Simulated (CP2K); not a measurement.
# BH2ClO (SMILES OBCl): B3LYP/6-31G(d) (spherical functions)

What is the energy change on altering one bond length of BH2ClO at B3LYP/6-31G* (spherical functions)? 

The calculation is run with CP2K 2026.2.

5 further runs of the same task are left out: 2 that didn't finish, 3 set aside as unsound or not needed.

### 1 The molecule

BH2ClO has 5 atoms, charge 0, and is taken as a singlet. SMILES: `OBCl`. The coordinates come from a PBE0-D4/def2-TZVP relaxation. This is one conformer, not always the lowest.

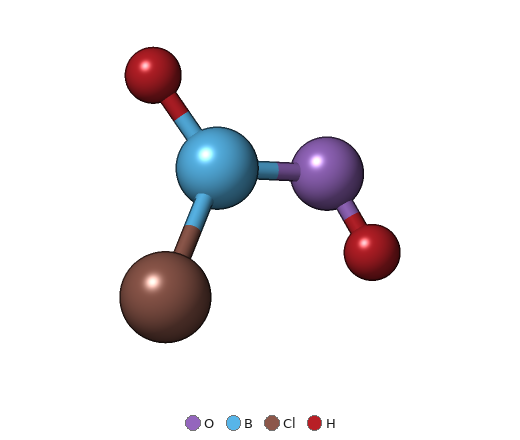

The structure, seen from a chosen angle (oxygen purple, boron blue, chlorine brown, hydrogen red).

### 2 The energy at B3LYP/6-31G(d) (spherical functions)

File run.inp:

```
&GLOBAL
  PROJECT_NAME run
  RUN_TYPE ENERGY
  PRINT_LEVEL MEDIUM
&END
&FORCE_EVAL
  METHOD Quickstep
  &DFT
    BASIS_SET_FILE_NAME ./6_31gs.basis
    POTENTIAL_FILE_NAME POTENTIAL
    &QS
      METHOD GAPW
      EPS_DEFAULT 1.0E-10
    &END
    &MGRID
      CUTOFF 280
      REL_CUTOFF 50
      NGRIDS 4
    &END
    &POISSON
      PERIODIC NONE
      POISSON_SOLVER MULTIPOLE
    &END
    &SCF
      SCF_GUESS ATOMIC
      EPS_SCF 1.0E-07
      MAX_SCF 150
      ADDED_MOS 3
      &DIAGONALIZATION
        ALGORITHM STANDARD
      &END
      &MIXING
        METHOD DIRECT_P_MIXING
        ALPHA 0.4
      &END
    &END
    &XC
      &XC_FUNCTIONAL
        &HYB_GGA_XC_B3LYP
        &END
      &END
      &HF
        FRACTION 0.2
        &SCREENING
          EPS_SCHWARZ 1.0E-10
        &END
        &MEMORY
          MAX_MEMORY 1050
        &END
      &END
    &END
    &PRINT
      &MOMENTS
        PERIODIC F
        REFERENCE COM
        MAX_MOMENT 1
      &END
      &MO ON
        ENERGIES T
        OCCUPATION_NUMBERS T
        NDIGITS 6
        &EACH
          QS_SCF 0
        &END
        ADD_LAST NUMERIC
      &END
      &LOWDIN ON
      &END
      &HIRSHFELD OFF
      &END
      &MO_MOLDEN ON
        NDIGITS 8
      &END
    &END
  &END
  &SUBSYS
    &CELL
      ABC 9.7 9.3 8
      PERIODIC NONE
    &END
    &COORD
      SCALED T
      O    0.42411340   0.39687634   0.48595625
      B    0.55218557   0.44863978   0.50355625
      Cl   0.59441237   0.62425269   0.43690625
      H    0.36077320   0.46352151   0.43510625
      H    0.63922680   0.37574731   0.56489375
    &END
    &KIND O
      BASIS_SET 6-31Gs
      POTENTIAL ALL
      LEBEDEV_GRID 194
      RADIAL_GRID 100
    &END
    &KIND B
      BASIS_SET 6-31Gs
      POTENTIAL ALL
      LEBEDEV_GRID 194
      RADIAL_GRID 100
    &END
    &KIND Cl
      BASIS_SET 6-31Gs
      POTENTIAL ALL
      LEBEDEV_GRID 194
      RADIAL_GRID 100
    &END
    &KIND H
      BASIS_SET 6-31Gs
      POTENTIAL ALL
      LEBEDEV_GRID 194
      RADIAL_GRID 100
    &END
  &END
&END
```

Command:

```console
$ OMP_NUM_THREADS=1 cp2k.psmp run.inp > run.out
```

Log:

```text
CP2K| version string:                                       CP2K version 2026.2
 CP2K| Input file name                                                   run.inp

 GLOBAL| Basis set file name                                      ./6_31gs.basis
 GLOBAL| Potential file name                                           POTENTIAL
 GLOBAL| Coordinate file name                                      __STD_INPUT__
 GLOBAL| Method name                                                        CP2K
 GLOBAL| Project name                                                        run
 GLOBAL| Run type                                                         ENERGY
 GLOBAL| FFT library                                                       FFTW3
 GLOBAL| Diagonalization library                                       ScaLAPACK
 GLOBAL| Global print level                                               MEDIUM
 GLOBAL| Total number of message passing processes                             1
 GLOBAL| Number of threads for this process                                    1
 GLOBAL| CPU model name                                                  UNKNOWN

 CELL| Volume [angstrom^3]:                                           721.680000
 CELL| Vector a [angstrom]:       9.700     0.000     0.000   |a| =     9.700000
 CELL| Vector b [angstrom]:       0.000     9.300     0.000   |b| =     9.300000
 CELL| Vector c [angstrom]:       0.000     0.000     8.000   |c| =     8.000000
 CELL| Angle (b,c), alpha [degree]:                                    90.000000
 CELL| Angle (a,c), beta  [degree]:                                    90.000000
 CELL| Angle (a,b), gamma [degree]:                                    90.000000
 CELL| Numerically orthorhombic:                                             YES
 CELL| Periodicity                                                          NONE

 GENERATE|  Preliminary Number of Bonds generated:                             0
 GENERATE|  Achieved consistency in connectivity generation.

 PW_GRID| Information for grid number                                          1
 PW_GRID| Cutoff [a.u.]                                                     33.8
 PW_GRID| spherical cutoff:                                                   NO
 PW_GRID|   Bounds   1              0      49                Points:          50
 PW_GRID|   Bounds   2              0      49                Points:          50
 PW_GRID|   Bounds   3              0      49                Points:          50
 PW_GRID| Volume element (a.u.^3)  0.3896E-01     Volume (a.u.^3)      4870.1381
 PW_GRID| Grid span                                                    HALFSPACE

 DFT| Spin restricted Kohn-Sham (RKS) calculation                            RKS
 DFT| Multiplicity                                                             1
 DFT| Number of spin states                                                    1
 DFT| Charge                                                                   0
 DFT| Self-interaction correction (SIC)                                       NO
 DFT| Cutoffs: density                                              1.000000E-10
 DFT|          gradient                                             1.000000E-10
 DFT|          tau                                                  1.000000E-10
 DFT|          cutoff_smoothing_range                               0.000000E+00
 DFT| XC density smoothing                                                  NONE
 DFT| XC derivatives                                                          PW

 FUNCTIONAL| HYB_GGA_XC_B3LYP:
 FUNCTIONAL| {scale=1.000, spin-unpolarized}

[... 281 lines left out ...]
 Energy components [Hartree]           Total Energy ::          -74.426129475952
[... 1 line left out ...]
                                     Kinetic Energy ::           74.391652840129
[... 2 lines left out ...]
                                        Core Energy ::         -103.093738775427
[... 1 line left out ...]
                                     Coulomb Energy ::           36.465318393652
[... 28 lines left out ...]
 Energy components [Hartree]           Total Energy ::          -24.329317941246
[... 1 line left out ...]
                                     Kinetic Energy ::           24.540069508152
[... 2 lines left out ...]
                                        Core Energy ::          -32.418009350018
[... 1 line left out ...]
                                     Coulomb Energy ::           11.654224630201
[... 30 lines left out ...]
 Energy components [Hartree]           Total Energy ::         -458.599895709129
[... 1 line left out ...]
                                     Kinetic Energy ::          459.037698925146
[... 2 lines left out ...]
                                        Core Energy ::         -634.822066399939
[... 1 line left out ...]
                                     Coulomb Energy ::          202.882910960839
[... 28 lines left out ...]
 Energy components [Hartree]           Total Energy ::           -0.441349659850
[... 1 line left out ...]
                                     Kinetic Energy ::            0.454184052333
[... 2 lines left out ...]
                                        Core Energy ::           -0.496336881879
[... 1 line left out ...]
                                     Coulomb Energy ::            0.298400860238
[... 21 lines left out ...]
  Decoupling Energy:                                               0.0000287774
[... 4 lines left out ...]
  Decoupling Energy:                                               0.0000467112
[... 3 lines left out ...]
  Decoupling Energy:                                               0.0000492796
[... 3 lines left out ...]
  Decoupling Energy:                                               0.0000474857
[... 3 lines left out ...]
  Decoupling Energy:                                               0.0000477598
[... 3 lines left out ...]
  Decoupling Energy:                                               0.0000477179
[... 3 lines left out ...]
  Decoupling Energy:                                               0.0000477204
[... 3 lines left out ...]
  Decoupling Energy:                                               0.0000477199
[... 2 lines left out ...]
  *** SCF run converged in    15 steps ***

  Electronic density on regular grids:        -19.1501054574       12.8498945426
  Core density on regular grids:               32.0000000000        0.0000000000
  Hard and soft densities (Lebedev):          -42.6623581807      -29.8124650000
  Total Rho_soft + Rho1_hard - Rho1_soft      -31.9999986381
  Total charge density (r-space):               0.0000013619
  Total Rho_soft + Rho0_soft (g-space):        -0.0000002436

  Overlap energy of the core charge distribution:               0.00001273975721
  Self energy of the core charge distribution:               -290.82583235112349
  Core Hamiltonian energy:                                   -277.33959394772512
  Hartree energy:                                              75.56971132198076
  Exchange-correlation energy:                                 -7.38480633330662
  Hartree-Fock Exchange energy:                                -8.08933521971185

  GAPW| Exc from hard and soft atomic rho1:                   -26.26315925869724
  GAPW| local Eh = 1 center integrals:                        -27.22355226662508

  Total energy:                                              -561.55655531545142

 MO| EIGENVALUES AND OCCUPATION NUMBERS
 MO|
 MO|  Index      Eigenvalue [a.u.]        Eigenvalue [eV]             Occupation
 MO|      1            -101.523526           -2762.595642               2.000000
 MO|      2             -19.187098            -522.107476               2.000000
 MO|      3              -9.458231            -257.371544               2.000000
[... 15 lines of this table left out ...]
 MO|     19               0.107941               2.937234               0.000000
 MO| Sum:                                                              32.000000
 MO| E(Fermi):           -0.319924 a.u.         -8.705562 eV
 MO| Band gap:            0.313273 a.u.          8.524582 eV

 !-----------------------------------------------------------------------------!
                     Mulliken Population Analysis

 #  Atom  Element  Kind  Atomic population                           Net charge
       1     O        1          8.496504                             -0.496504
       2     B        2          4.754440                              0.245560
       3     Cl       3         17.177668                             -0.177668
       4     H        4          0.575853                              0.424147
       5     H        4          0.995535                              0.004465
 # Total charge                             32.000000                 -0.000000

 !-----------------------------------------------------------------------------!

 LOWDIN POPULATION ANALYSIS

 #  Atom  Element  Kind  Atomic population                           Net charge
       1     O        1          8.207982                             -0.207982
       2     B        2          5.178318                             -0.178318
       3     Cl       3         16.992606                              0.007394
       4     H        4          0.659725                              0.340275
       5     H        4          0.961370                              0.038630
 # Total charge                             32.000000                 -0.000000

 ELECTRIC/MAGNETIC MOMENTS
  Reference Point [Bohr]              9.93433614      9.34441816      6.98901515
  Charges
    Electronic=    -32.00000000    Core=    32.00000000    Total=     0.00000000
  Dipoles are based on the traditional operator.
  Dipole moment [Debye]
    X= -0.1295655E+01 Y=  0.3502569E-01 Z= -0.3571899E+00  Total=      1.3444452

 ENERGY| Total FORCE_EVAL ( QS ) energy [hartree]           -561.556555315451419

 MEMORY| Estimated peak process memory [MiB]                                 459

 -------------------------------------------------------------------------------
 ----                             MULTIGRID INFO                            ----
 -------------------------------------------------------------------------------
 count for grid        1:          13625          cutoff [a.u.]          140.00
 count for grid        2:           1337          cutoff [a.u.]           46.67
 count for grid        3:            409          cutoff [a.u.]           15.56
 count for grid        4:             20          cutoff [a.u.]            5.19
 total gridlevel count  :          15391

 -------------------------------------------------------------------------------
 -                                                                             -
 -                                T I M I N G                                  -
 -                                                                             -
 -------------------------------------------------------------------------------
 SUBROUTINE                       CALLS  ASD         SELF TIME        TOTAL TIME
                                MAXIMUM       AVERAGE  MAXIMUM  AVERAGE  MAXIMUM
 CP2K                                 1  1.0    0.015    0.015   15.898   15.898
 qs_energies                          1  2.0    0.000    0.000   15.650   15.650
 scf_env_do_scf                       1  3.0    0.000    0.000   15.556   15.556
 scf_env_do_scf_inner_loop           15  4.0    0.002    0.002   15.556   15.556
 qs_ks_update_qs_env                 15  5.0    0.000    0.000   14.592   14.592
 rebuild_ks_matrix                   15  6.0    0.000    0.000   14.591   14.591
 qs_ks_build_kohn_sham_matrix        15  7.0    0.004    0.004   14.591   14.591
 qs_vxc_create                       15  8.0    0.000    0.000    7.274    7.274
 xc_vxc_pw_create                    15  9.0    0.072    0.072    7.273    7.273
 xc_functional_eval                 165 10.1    0.002    0.002    5.642    5.642
 libxc_lda_eval                     165 11.1    5.636    5.636    5.640    5.640
 xc_rho_set_and_dset_create          15 10.0    0.056    0.056    5.346    5.346
 fft_wrap_pw1pw2                    275 10.3    0.007    0.007    4.258    4.258
 fft_wrap_pw1pw2_140                182 11.7    0.053    0.053    4.117    4.117
 calculate_vxc_atom                  15  8.0    0.274    0.274    3.102    3.102
 -------------------------------------------------------------------------------

 -------------------------------------------------------------------------------
```

It took 17 s on 1 thread of Arm Neoverse V2, shared host; peak memory 0.44 GiB.

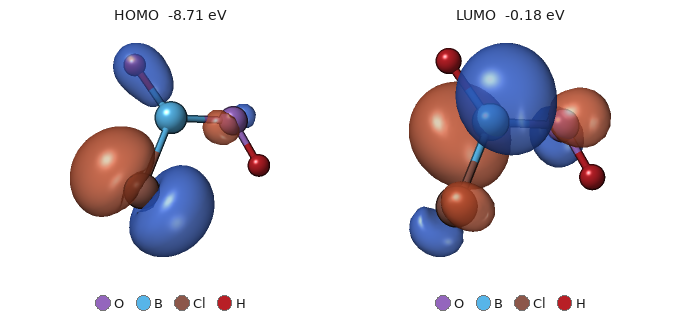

Frontier orbitals of this run, surfaces at ±0.2 Å^-3/2.

(Continued in part 2 of 2.)
